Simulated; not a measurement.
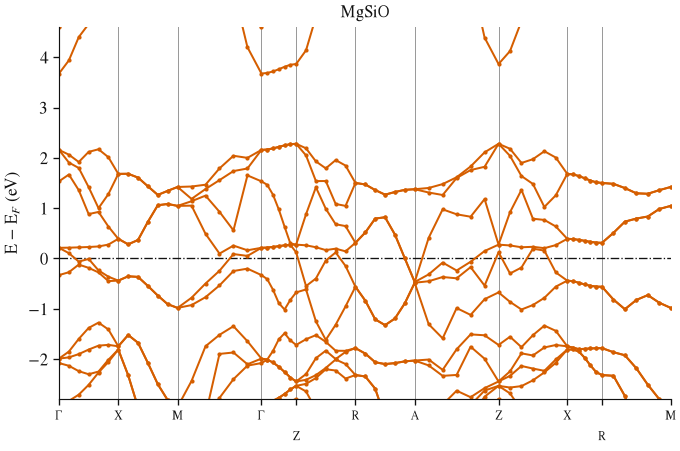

Band structure. Energies are counted from the Fermi level. The path runs straight from each named point to the next. The path has few k points, so lines between them are rough.

Q: What lattice type does the k path imply?

A: A primitive tetragonal lattice: the path Γ–X–M–Γ–Z–R–A–Z–X–R–M runs through the special points of its Brillouin zone.

System: MgSiO, space group P4/nmm (No. 129), 6 atoms in the cell, a structure borrowed from another compound.

Method: DFT with PBEsol, PAW plane waves, no spin polarisation, 9×9×6 k mesh, 420 eV cutoff.

Q: Does this material conduct, going by its bands?

A: A metal: bands cross the Fermi level along this path.

Q: Which levels at M lie nearest to the Fermi level?

A: At M the nearest levels lie 0.98 eV below and 1.04 eV above the Fermi level.

Q: By band count a gap could open at this filling. What closes it?

A: The last band that the electron count would fill rises to 0.27 eV above the Fermi level between Γ and Z, leaving holes there, and the next band dips to 0.47 eV below it at A, holding electrons: an overlap of 0.74 eV.

The structure was built from a prototype or by substitution, so it need not be a known phase. The atoms aren't at rest in this cell (largest force 7.9 eV/Å), so the relaxed material can differ. The cell is at 19 GPa in this functional.

The run behind this (6 atoms in its input) took 54 s of wall time on one thread (processor not recorded). The program was a development build.
